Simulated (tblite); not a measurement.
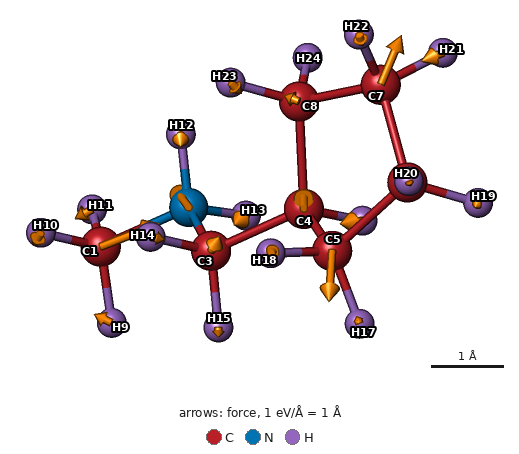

Starting geometry of C7H16N (charge +1) with the computed forces as orange arrows. Style: ball-and-stick. Shown from a free direction.

Method: GFN2-xTB geometry optimisation, gas phase in tblite 0.8.0. 

> Is this structure relaxed? If not, where do the atoms go?

It isn't relaxed: the largest force vector, on a C atom, is 0.98 eV/Å. The final displacements follow the starting forces only in part (cosine between the two patterns 0.39). The energy falls by 6.55 kJ/mol in 39 geometry steps. An H atom moves most after the best rigid fit: 0.068 Å. By element the largest moves are H 0.068 Å, C 0.037 Å, N 0.032 Å. Among the contacts that change: C–N 1.500 → 1.475 Å, C–C 1.512 → 1.532 Å, C–H 1.111 → 1.095 Å, C–N 1.475 → 1.490 Å. Among the angles between lasting bonds that change: H–C–H 112.1° → 108.7°, N–C–H 107.4° → 110.6°, H–N–H 104.4° → 107.1°. Cost: 0.23 s on 1 thread of Arm Neoverse V2, on a shared host.
